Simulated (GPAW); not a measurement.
## Property calculation of GeCl$_{2}$

System: GeCl$_{2}$, SMILES [Cl][Ge][Cl].
Method: vdW-DF2/real-space grid, scalar-relativistic datasets (GPAW 26.7.0).

The geometry comes from this level: GFN2-xTB.

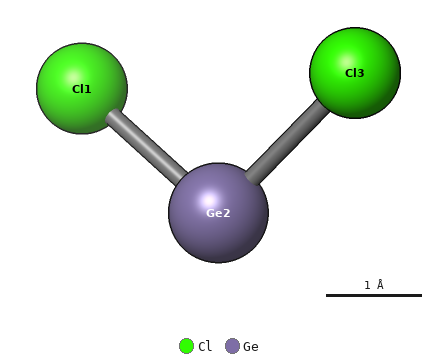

Figure 1. The structure (ball-and-stick view, seen at a tilt; atoms are numbered from 1 in the order of the input). Sticks mark near contacts. Bond lengths as drawn: Cl–Ge 2.16 Å.

The input (run.py)
```python
import numpy as np
from ase.io import read
from ase.units import Debye
from gpaw import GPAW

# Structure
atoms = read('gs.xyz')
atoms.set_cell([13.0, 13.0, 13.0])
atoms.center()

# GPAW settings
calc = GPAW(mode='fd',
            h=0.2,
            xc={'name': 'vdW-DF2', 'backend': 'libvdwxc'},
            maxiter=120,
            txt='-')
atoms.calc = calc

energy = atoms.get_potential_energy()
print(f'Energy                  {energy:.5f} eV')
forces = atoms.get_forces()
print('Forces (eV/Ang)')
for symbol, f in zip(atoms.symbols, forces):
    print(f'{symbol:2} {f[0]:9.4f} {f[1]:9.4f} {f[2]:9.4f}')
dipole = atoms.get_dipole_moment() / Debye
print(f'Dipole                  {np.linalg.norm(dipole):.3f} D')
```

File gs.xyz
```
3

Cl    -0.027050    -1.660590     0.417960
Ge    -0.424410     0.059170    -0.826580
Cl     0.451450     1.601420     0.408620
```

Machine: 1 thread of Intel Xeon (Granite Rapids), 12 GiB of memory available, shared host.

Launched with:
```bash
python run.py > run.log
```

The program's output
```
__  _  _
 | _ |_)|_||  |
 |__||  | ||/\| - 26.7.0

units:  Angstrom and eV
cores:  1
OpenMP: False

Versions:
  Python: 3.12.14
  ASE:    3.29.0
  Numpy:  2.5.5
  Scipy:  1.18.1
  Libxc:  7.0.0

        _gpaw.cpython-312-x86_64-linux-gnu.so

Input parameters:
  mode=FD(),
  h=0.2,
  maxiter=120,
  xc=XC(name='vdW-DF2', backend='libvdwxc')

Diagonalizing LCAO Hamiltonian
Converting LCAO to fd mode
         .-------------------------------.
        /|                               |
       / |                               |
      /  |                               |
     /   |                               |
    /    |                               |
   /     |                               |
  /      |                               |
 *       |                               |
 |       |                               |
 |       |             Cl                |
 |       |                               |
 |       |          Cl                   |
 |       |          Ge                   |
 |       |                               |
 |       |                               |
 |       .-------------------------------.
 |      /                               /
 |     /                               /
 |    /                               /
 |   /                               /
 |  /                               /
 | /                               /
 |/                               /
 *-------------------------------*

Atoms  # Å, Bohr magnetons
|   | symbol |        x |        y |        z |    initial magnetic moments |
|---|--------|----------|----------|----------|-----------------------------|
| 0 |     Cl | 6.459430 | 4.868995 | 7.122270 | ( 0.0000,  0.0000,  0.0000) |
| 1 |     Ge | 6.062070 | 6.588755 | 5.877730 | ( 0.0000,  0.0000,  0.0000) |
| 2 |     Cl | 6.937930 | 8.131005 | 7.112930 | ( 0.0000,  0.0000,  0.0000) |

Unit cell  # Å
| periodic |         x |         y |         z |   lengths |    angles |
|----------|-----------|-----------|-----------|-----------|-----------|
|       no | 13.000000 |  0.000000 |  0.000000 | 13.000000 | 90.000000 |
|       no |  0.000000 | 13.000000 |  0.000000 | 13.000000 | 90.000000 |
|       no |  0.000000 |  0.000000 | 13.000000 | 13.000000 | 90.000000 |

Number of symmetries: 1
Symmetry operations  # r_c * U_cc + t_c -> r_c
|   | kind |            matrix            |
|---|------|------------------------------|
| 0 |  E   |  1, 0, 0,  0, 1, 0,  0, 0, 1 |

BZ-sampling:
  Number of BZ points: 1
  Number of IBZ points: 1

  Monkhorst-Pack size: [1, 1, 1]
  Monkhorst-Pack shift: [0, 0, 0]

K-points  # in reciprocal-cell coordinates
|   |                                coordinates |     weight |
|---|--------------------------------------------|------------|
| 0 | (  0.00000000,   0.00000000,   0.00000000) | 1.00000000 |

Uniform wave function grid shape: (np.int64(63), np.int64(63), np.int64(63))
Spin-components: 1 (collinear spins)
Bands:           12
Projectors:      15
Spin-degeneracy: 2
Datatype:        float64

  Storage: CPU
  Wave functions: 24_004_512 bytes (24_004_512 per core)

Parallelization:
  kpt:    1
  domain: 1
  band:   1

Density:
  Valence electrons: 18.0
  Components: 1
  Grid points: [64 64 64]
  Charge: 0.0  # |e|

Potential:
  Grid points: [64 64 64]

species:
  Cl:
    name:    Chlorine
    Z:       17.0
    valence: 7
    core:    10
    charge:  0.0  # [|e|]
    file:    Cl.PBE.gz
    compensation charges:
      type: gauss
      rc: 0.25  # [Å]
      lmax: 2
    cutoffs:
      filter: 1.40  # [Å]
      core: 1.49  # [Å]
    projectors
    | kind |    occ | energy [eV] | rcut [Å] |
    |------|--------|-------------|----------|
    |   3s |  2.000 |     -20.689 |    0.794 |
    |   3p |  5.000 |      -8.594 |    0.794 |
    |    s |        |       6.523 |    0.794 |
    |    p |        |      18.617 |    0.794 |
    |    d |        |       0.000 |    0.794 |

    Using partial waves for Cl as LCAO basis

  Ge:
    name:    Germanium
    Z:       32.0
    valence: 4
    core:    28
    charge:  0.0  # [|e|]
    file:    Ge.PBE.gz
    compensation charges:
      type: gauss
      rc: 0.32  # [Å]
      lmax: 2
    cutoffs:
      filter: 1.77  # [Å]
      core: 3.42  # [Å]
    projectors
    | kind |    occ | energy [eV] | rcut [Å] |
    |------|--------|-------------|----------|
    |   4s |  2.000 |     -11.726 |    1.005 |
    |   4p |  2.000 |      -3.896 |    1.005 |
    |    s |        |      15.485 |    1.005 |
    |    p |        |      23.315 |    1.005 |
    |    d |        |       0.000 |    1.005 |

    Using partial waves for Ge as LCAO basis

Reference energy: -82207.536644  # eV

eigensolver:
  PPCG
  Converge bands: occupied
  niter=2

density mixing:
  MSR1-Mixer
  Pratt-step length: 0.05
  Maximum mixing coefficient: 0.75
  Old densities: 10
  SVD Regularization: 0.005
  Good broyden scale: 1.0
  Trust region scale: 1.0
  Backstep threshold: 4.0
  History deletion threshold: 6.0
  Fourier metric: weight=20.0, sigma=0.015

occupation numbers:
  # Zero width

FastPoissonSolver using
    Stencil: 6*3+1=19 point O(h^6) finite-difference Laplacian
    FFT axes: []
    FST axes: [np.int64(0), np.int64(1), np.int64(2)]

xc functional:
  name: vdW-DF2 with libvdwxc
  Mode: serial
  Semilocal: GGA_X_RPW86+LDA_C_PW with 2 nearest neighbor stencil
  Local blocksize: 128 x 128 x 128
  PAW datasets: PBE
interpolation: tri-quintic # 5. degree polynomial

Initialization done in: 3.694 s

convergence criteria:
- Maximum [total energy] change in last 3 cyles: 0.0005 eV / valence electron
- Maximum integral of absolute [dens]ity change: 0.0001 electrons / valence electron
- Maximum integral of absolute [eigenst]ate change: 4e-08 eV^2 / valence electron
maximum number of iterations: 120

SCF iterations
|iter     |     time |      energy | eigst |  dens |
|---------|----------|-------------|-------|-------|
|iter:   1| 00:00:05 | -141.581490 | +0.33 |       |
|iter:   2| 00:00:08 | -141.457174 | -0.52 | -1.00 |
|iter:   3| 00:00:10 | -140.920140 | -0.16 | -1.05 |
|iter:   4| 00:00:13 | -140.907984 | -1.18 | -1.56 |
|iter:   5| 00:00:15 | -140.908503 | -1.82 | -1.91 |
|iter:   6| 00:00:18 | -140.908858c| -2.64 | -2.60 |
|iter:   7| 00:00:21 | -140.908897c| -3.45 | -3.05 |
|iter:   8| 00:00:23 | -140.908904c| -4.10 | -3.63 |
|iter:   9| 00:00:26 | -140.908906c| -4.85 | -4.04c|
|iter:  10| 00:00:29 | -140.908906c| -5.33 | -4.54c|
|iter:  11| 00:00:32 | -140.908906c| -6.02 | -4.89c|
|iter:  12| 00:00:34 | -140.908907c| -6.52 | -5.23c|
|iter:  13| 00:00:37 | -140.908907c| -7.17 | -5.51c|
|iter:  14| 00:00:39 | -140.908907c| -7.43c| -5.79c|

Converged in 14 steps
SCF loop duration: 35.065 s (2.505 s/step)
Energy contributions relative to reference atoms: (reference = -82207.536644)

Energy contributions:
  Kinetic:          31.326663
  Coulomb:         -31.467664
  Zero:              0.343097
  External:          0.000000
  Xc:             -141.111002
  Entropy:           0.000000
  Spinorbit:         0.000000
  ----------------------------
  Free energy:    -140.908907
  Extrapolated:   -140.908907

dipole moment: (-0.196121, 0.025596, -0.381296)  # |e|*Ang

Fermi level: -5.783
Eigenvalues  # (at kpt = [0.000, 0.000, 0.000])
| band index |      eig [eV] | occ [0-2] |
|------------|---------------|-----------|
|          0 |       -21.249 |     2.000 |
|          1 |       -20.590 |     2.000 |
|          2 |       -13.538 |     2.000 |
|          3 |        -9.942 |     2.000 |
|          4 |        -9.056 |     2.000 |
|          5 |        -8.988 |     2.000 |
|          6 |        -8.298 |     2.000 |
|          7 |        -7.873 |     2.000 |
|          8 |        -7.408 |     2.000 |
|          9 |        -4.158 |     0.000 |
|         10 |        -1.607 |     0.000 |
|         11 |        -1.560 |     0.000 |

Gap: 3.250 eV
Transition (v -> c):
  (s=0, k=0, n=8, [0.00, 0.00, 0.00]) -> (s=0, k=0, n=9, [0.00, 0.00, 0.00])
No difference between direct/indirect transitions
vacuum-level: 0.000  # V
Energy                  -140.90891 eV

Forces  # eV/Ang
|        x |        y |        z |
|----------|----------|----------|
|  0.16160 | -1.16526 |  0.74497 |  # Cl   0
| -0.77365 |  0.13301 | -1.46061 |  # Ge   1
|  0.53352 |  1.05431 |  0.72749 |  # Cl   2

Force computation time: 0.040  # s
Forces (eV/Ang)
Cl    0.1616   -1.1653    0.7450
Ge   -0.7736    0.1330   -1.4606
Cl    0.5335    1.0543    0.7275
Dipole                  2.063 D
```

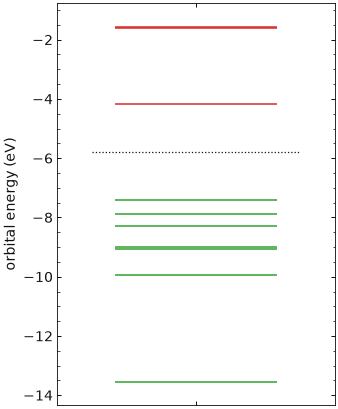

Figure 2. Orbital energies near the frontier; the dotted line parts filled from empty levels, and levels within 0.02 eV of each other stand side by side. Highest filled −7.41 eV, lowest empty −4.16 eV, 3.25 eV apart.

Summary

```csv
quantity,value
outcome,converged
energy relative to the program's reference atoms,−140.9089 eV
largest force,1.658 eV/Å
HOMO,−7.41 eV
LUMO,−4.16 eV
dipole moment,2.06 D
wall time,39 s
peak memory,1 GiB
```
